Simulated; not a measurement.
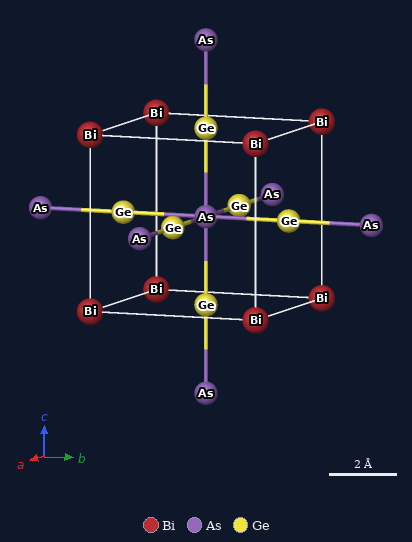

The structure (ball-and-stick view of the cell of the calculation, seen slightly off an axis; bonded neighbours outside the cell are drawn too). An atom can appear more than once, as a periodic image.

Run report: Ge3BiAs, single-point calculation

Ge3BiAs (Pm-3m, 5 atoms in the cell), computed with DFT PBEsol, scalar-relativistic, plane waves, PAW, no spin polarisation.

Input
```yaml
crystal:
  lattice:
    - [5.3288871981, 0.0, 0.0]
    - [0.0, 5.3288871981, 0.0]
    - [0.0, 0.0, 5.3288871981]
  atoms:
    - { symbol: Bi, position: [0.0, 0.0, 0.0] }
    - { symbol: As, position: [0.5, 0.5, 0.5] }
    - { symbol: Ge, position: [0.5, 0.5, 0.0] }
    - { symbol: Ge, position: [0.5, 0.0, 0.5] }
    - { symbol: Ge, position: [0.0, 0.5, 0.5] }
basis:
  ecutwfc: 420
kpoints:
  mp_grid: { grid: [4, 4, 4] }
hamiltonian:
  xc: pbesol
scf:
  occupations: { method: gaussian, width: 0.05 }
output:
  forces: true
  stress: true
  eigenvalues: true
```

Machine: 1 thread of Arm Neoverse N1, 54 GiB of memory available, shared host.

Launch command:
```bash
dft run input.yaml --threads 1 --pin off --max-ram 1228MiB --backend cpu --events-out ev --progress --plain --runs-dir out
```

Output
```
Engine: dft, aarch64-unknown-linux-gnu
Pseudopotentials: kind: paw
Pseudopotential: Bi, paw, valence charge 15, recommended cutoff 420 eV (normal), Bi.paw
Pseudopotential: As, paw, valence charge 15, recommended cutoff 420 eV (normal), As.paw
Pseudopotential: Ge, paw, valence charge 14, recommended cutoff 420 eV (normal), Ge.paw
Functional definition: PBEsol
  exchange = pbesol_x
  correlation = pbesol_c
Crystal: 5 atoms, lattice volume = 151.325 Å³
Basis set: ecut = 420 eV, 2945 PW (Γ), exchange–correlation on 72×72×72 points (8 copies of the dense FFT grid, shifted against one another)
Bands: 44, of which v1, the nominal top of the filled ones, is band 36 counted from 1 (35 counted from 0)
Symmetry: 48 space group operations
Space group: Pm-3m (ITA 221), of the structure as read, at distance tolerance 5.3e-5 Å
k-points: 10 of 64
Non-local potential: Bi, projectors of the file, l = 0: 2, l = 1: 2, l = 2: 2, l = 3: 2
Non-local potential: As, projectors of the file, l = 0: 2, l = 1: 2, l = 2: 3, l = 3: 1
Non-local potential: Ge, projectors of the file, l = 0: 2, l = 1: 2, l = 2: 3, l = 3: 1
PAW form: soft (Blöchl's): semilocal exchange-correlation on the pseudo side does not see the compensation charge
PAW frozen core: Bi, regenerated for the run's functional, and the local potential with it (the file was generated under x = pbe(κ = 0.804, μ = 0.2195149727645171), c = pbe(β = 0.06672455060314922))
PAW frozen core: As, regenerated for the run's functional, and the local potential with it (the file was generated under x = pbe(κ = 0.804, μ = 0.2195149727645171), c = pbe(β = 0.06672455060314922))
PAW frozen core: Ge, regenerated for the run's functional, and the local potential with it (the file was generated under x = pbe(κ = 0.804, μ = 0.2195149727645171), c = pbe(β = 0.06672455060314922))
PAW one-centre angular grid: Bi, 590 points (default); XC on 64 Gauss nodes
PAW one-centre angular grid: As, 590 points (default); XC on 64 Gauss nodes
PAW one-centre angular grid: Ge, 590 points (default); XC on 64 Gauss nodes
Initial density: superposition of atomic densities (neutral atoms: chi_scale 0, normalization atom), corrected by the library's trained network
Initial wavefunctions: pseudopotential atomic-orbital guess
Functional: x = pbesol(κ = 0.804, μ = 0.12345679012345678), c = pbesol(β = 0.046)
SCF iter   1: F=—  HF=-29811.994061 eV  |F-HF|=—  |Δ(HF+E_count)|=         —  Δρ=5.98e-3  dr2=2.30e-1  ethr=1.77e-3  ⟨swp⟩=7.1  Hψ=1677  notcnv=0
preconditioner: auto → Kerker (q_TF=auto, 2.411 Å⁻¹)  [metal: Δε(μ)=0.045 eV  Ē_g=7.425 eV  σ=0.050 eV  W_gap=0.45  n_scr=32 (ndim 8)  ℏωp=14.2 eV  f_vac=0.000  D(μ)=6.68/eV (n_scr^D=56)]
SCF iter   2: F=—  HF=-29811.955074 eV  |F-HF|=—  |Δ(HF+E_count)|=   3.90e-2  Δρ=3.00e-3  dr2=6.30e-2  ethr=3.20e-4  ⟨swp⟩=1.7  Hψ=552  notcnv=0  defer=15
SCF iter   3: F=—  HF=-29811.944729 eV  |F-HF|=—  |Δ(HF+E_count)|=   1.03e-2  Δρ=1.38e-3  dr2=3.12e-3  ethr=8.75e-5  ⟨swp⟩=2.0  Hψ=819  notcnv=0  defer=18
SCF iter   4: F=—  HF=-29811.944124 eV  |F-HF|=—  |Δ(HF+E_count)|=   6.06e-4  Δρ=7.38e-4  dr2=1.23e-3  ethr=4.34e-6  ⟨swp⟩=2.0  Hψ=469  notcnv=0  defer=18
SCF iter   5: F=—  HF=-29811.944050 eV  |F-HF|=—  |Δ(HF+E_count)|=   7.32e-5  Δρ=4.43e-4  dr2=1.02e-3  ethr=1.70e-6  ⟨swp⟩=2.0  Hψ=529  notcnv=0  defer=9
automatic band count: iteration 5 solves 43 bands in place of 44: the levels show a gap, and the empty bands left out lie too high to hold charge; the band table lists the bands solved (type scf.n_extra_bands for more)
SCF iter   6: F=—  HF=-29811.943904 eV  |F-HF|=—  |Δ(HF+E_count)|=   1.47e-4  Δρ=8.20e-5  dr2=2.18e-5  ethr=1.41e-6  ⟨swp⟩=2.0  Hψ=447  notcnv=0  defer=9
SCF iter   7: F=—  HF=-29811.943985 eV  |F-HF|=—  |Δ(HF+E_count)|=   8.17e-5  Δρ=5.91e-5  dr2=1.20e-5  ethr=3.03e-8  ⟨swp⟩=2.0  Hψ=729  notcnv=0  defer=9
SCF iter   8: F=—  HF=-29811.943983 eV  |F-HF|=—  |Δ(HF+E_count)|=   2.54e-6  Δρ=1.66e-5  dr2=8.87e-7  ethr=1.66e-8  ⟨swp⟩=3.0  Hψ=797  notcnv=0  defer=9
SCF iter   9: F=—  HF=-29811.943983 eV  |F-HF|=—  |Δ(HF+E_count)|=   5.79e-8  Δρ=8.38e-6  dr2=2.99e-7  ethr=1.23e-9  ⟨swp⟩=2.1  Hψ=497  notcnv=0  defer=9
SCF iter  10: F=-29811.943983 eV  HF=-29811.943983 eV  |F-HF|=5.24e-10  |Δ(HF+E_count)|=   3.19e-8  Δρ=1.21e-6  dr2=3.50e-9  ethr=1.39e-10  ⟨swp⟩=6.5  Hψ=1528  notcnv=0
SCF 1 converged in 10 iterations: F = -29811.943983 eV  dr2 = 3.50e-9
  greatest PAW one-centre occupation: 0.999 electrons in one spin orbital (limit 2), on the As atom at site 1 (counted from 0), in its partial waves of l = 2
```

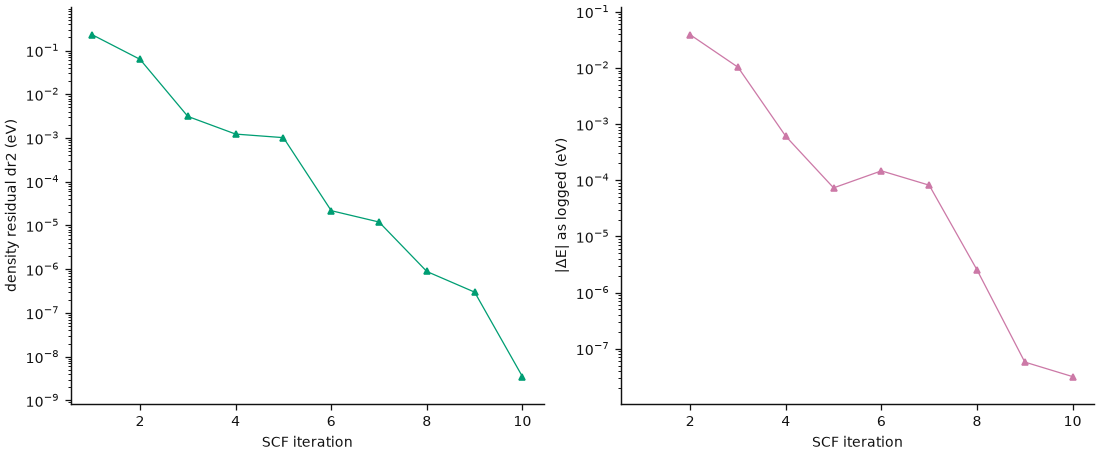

Convergence of the self-consistent field: density residual dr2 and size of the energy change against the SCF iteration. The residual falls at every step.

```
SCF converged after 10 iterations
Free energy (F): -29811.943983 eV
Harris-Foulkes:  -29811.943983 eV  (|F-HF|=5.24e-10)
Internal energy: -29811.933713 eV  (E = F + TS)
E sigma→0 (E₀):  -29811.938848 eV
Entropy (-TS):   -0.010270 eV (-2.054 meV/atom)
Fermi energy:    7.008001 eV
--- Per-component energies (eV) ---
  E_band       = -967.696308
  E_kinetic    = 722.418528
  E_local      = -11465.089023  (includes V_loc(G=0)·N_el)
  E_nonlocal   = 1139.582757
  E_hartree    = 5005.604139
  E_xc         = -445.649964
  E_vxc        = -406.148923  (∫ρ·V_xc dr)
  E_paw        = -18225.371179  (= ΣΔE_a)
  E_vpaw       = -969.667047  (= ΣTr[D̂ρ^β])
  E_aug_tail   = 0.000308  (compensation charges beyond the density's cutoff)
  E_ewald      = -6547.239268
  E_core_change = 3.809990  (= ΣΔE_core)
  E_smearing   = -0.010270  (= −TS)
  E_closure    = -0.000000  (closes the sum)
  Σ components = -29811.943983   (vs F -29811.943983, Δ=0.00e0)
--- Forces (eV/Å), atoms counted from 1 ---
  atom   1  Bi    -0.00000000     0.00000000    -0.00000000
  atom   2  As     0.00000000     0.00000000     0.00000000
  atom   3  Ge    -0.00000000     0.00000000     0.00000000
  atom   4  Ge     0.00000000    -0.00000000     0.00000000
  atom   5  Ge     0.00000000     0.00000000    -0.00000000
  max |Σ_I F_I| component: 5.69e-29 eV/Å
--- Stress (GPa, compression-positive) ---
       -7.791576       0.000000       0.000000
        0.000000      -7.791576       0.000000
        0.000000       0.000000      -7.791576
  P = ⅓ Tr σ = -7.7916 GPa (-77.916 kbar)
--- Band table (eV; the first three rows and the last of 10) ---
  k-point 0: bands = ["-29.5273", "-29.5273", "-29.5156", "-29.5156", "-29.5156", "-18.2977", "-18.2771", "-18.2771", "-18.2761", "-18.2761", "-18.2761", "-18.2739", "-18.2739", "-18.2708", "-18.2708", "-18.2708", "-18.2670", "-18.2613", "-18.2613", "-18.2613", "-15.7109", "-15.7109", "-15.7107", "-15.7107", "-15.7107", "-5.9916", "-3.2891", "-0.4599", "-0.4599", "1.1957", "1.9026", "1.9026", "1.9026", "5.9220", "5.9220", "5.9220", "7.7474", "7.7474", "7.7474", "10.1421", "10.1421", "10.1421", "11.2918"]
  k-point 1: bands = ["-29.5273", "-29.5271", "-29.5156", "-29.5156", "-29.5156", "-18.2950", "-18.2796", "-18.2770", "-18.2758", "-18.2742", "-18.2742", "-18.2739", "-18.2730", "-18.2711", "-18.2707", "-18.2707", "-18.2679", "-18.2635", "-18.2635", "-18.2613", "-15.7110", "-15.7110", "-15.7109", "-15.7107", "-15.7104", "-5.8433", "-3.3891", "-1.1699", "-0.4335", "0.6010", "2.0386", "2.0386", "3.8160", "5.6696", "5.6696", "6.4850", "7.2087", "7.5164", "7.5164", "8.8573", "9.4889", "9.4889", "11.5172"]
  k-point 2: bands = ["-29.5273", "-29.5269", "-29.5156", "-29.5156", "-29.5156", "-18.2908", "-18.2837", "-18.2770", "-18.2755", "-18.2738", "-18.2718", "-18.2718", "-18.2716", "-18.2714", "-18.2692", "-18.2687", "-18.2687", "-18.2680", "-18.2680", "-18.2613", "-15.7112", "-15.7112", "-15.7109", "-15.7107", "-15.7099", "-5.6583", "-3.5862", "-1.5284", "-0.4064", "0.2536", "2.1988", "2.1988", "5.3049", "5.3049", "6.3784", "6.7256", "6.8142", "7.7144", "7.7144", "8.3058", "8.5235", "8.7491", "8.7491"]
  k-point 9: bands = ["-29.5267", "-29.5267", "-29.5155", "-29.5155", "-29.5155", "-18.2851", "-18.2851", "-18.2851", "-18.2743", "-18.2743", "-18.2743", "-18.2742", "-18.2701", "-18.2701", "-18.2690", "-18.2690", "-18.2690", "-18.2641", "-18.2641", "-18.2641", "-15.7115", "-15.7115", "-15.7115", "-15.7092", "-15.7092", "-5.0686", "-3.1994", "-1.7844", "-1.7844", "-1.7844", "3.5294", "3.5294", "3.5294", "7.3289", "7.3289", "7.3289", "7.9278", "7.9278", "9.1334", "9.5422", "9.5422", "9.5422", "9.5708"]
```

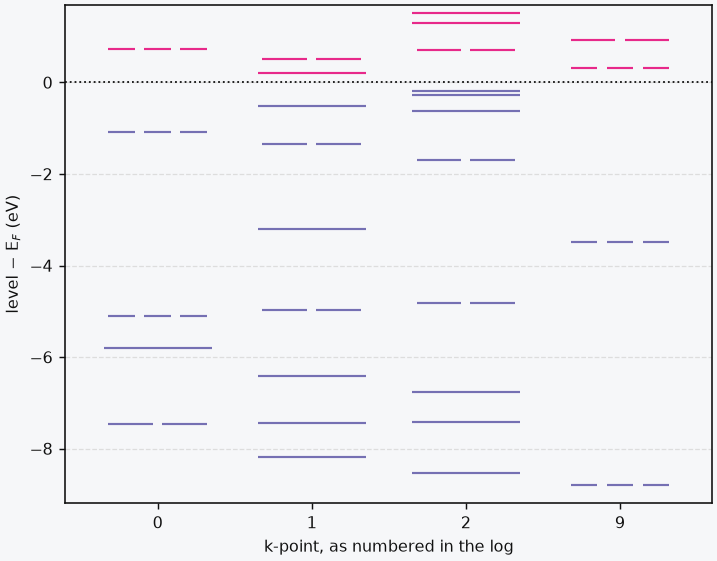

Kohn–Sham levels near the Fermi level (dotted) at the few k-points that the log prints; levels within 0.02 eV of each other stand side by side. The system is metallic on the full mesh.

Key numbers

- outcome: converged
- space group (tolerance 0.01 Å): Pm-3m (221)
- electrons treated: 72
- free energy: −29811.9440 eV
- Fermi energy: 7.008 eV
- gap on the k-point mesh: none (metallic)
- pressure: −7.79 GPa
- largest force (length of the vector): under 0.001 eV/Å
- wall time: 10 s
- peak memory: 0.41 GiB

Spin–orbit coupling is left out, which matters for Bi. The cell is under a tension of 7.8 GPa at this level, so it is not at its equilibrium volume.
